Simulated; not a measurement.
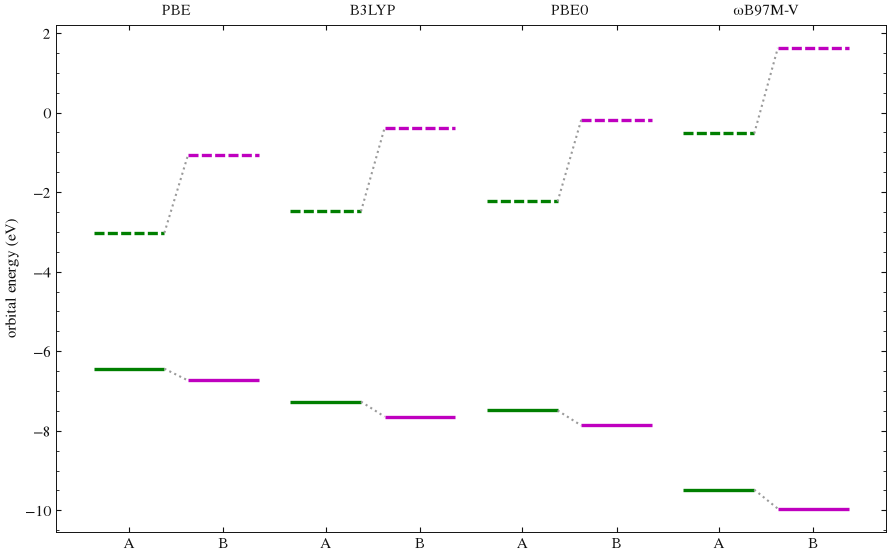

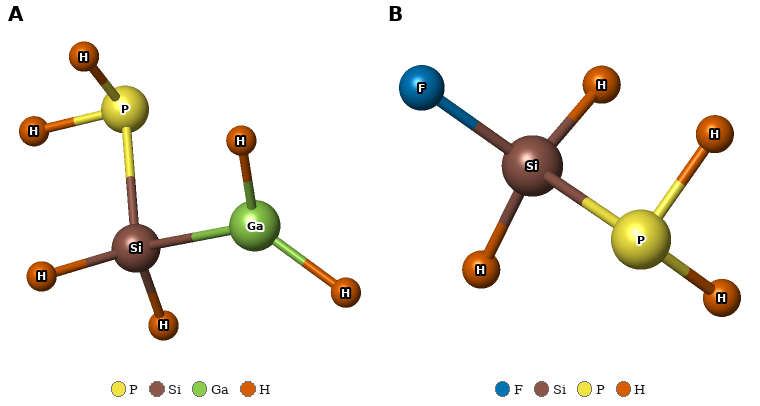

One change: A, GaSiPH₆ (SMILES P[SiH2][GaH2]), becomes B, SiPH₄F (SMILES F[SiH2]P). GaH₂ on Si is replaced by F. HOMO (solid) and LUMO (dashed) computed in def2-TZVPP at PBE0-D4/def2-TZVP geometries, both minima by their frequencies, gas phase. Empty levels above zero depend strongly on the basis.

### What does the change do to HOMO and LUMO?

PBE: the HOMO falls by 0.29 eV, the LUMO rises by 1.96 eV, and the separation goes from 3.42 to 5.67 eV. B3LYP: the HOMO falls by 0.38 eV, the LUMO rises by 2.10 eV, and the separation goes from 4.78 to 7.26 eV. PBE0: the HOMO falls by 0.38 eV, the LUMO rises by 2.05 eV, and the separation goes from 5.25 to 7.68 eV. ωB97M-V: the HOMO falls by 0.48 eV, the LUMO rises by 2.15 eV, and the separation goes from 8.96 to 11.58 eV.

### Do the functionals agree on the effect?

They agree on the direction for both levels; the HOMO shift lies between −0.48 and −0.29 eV and the LUMO shift between 1.96 and 2.15 eV, while the separations themselves differ by up to 5.9 eV between functionals.
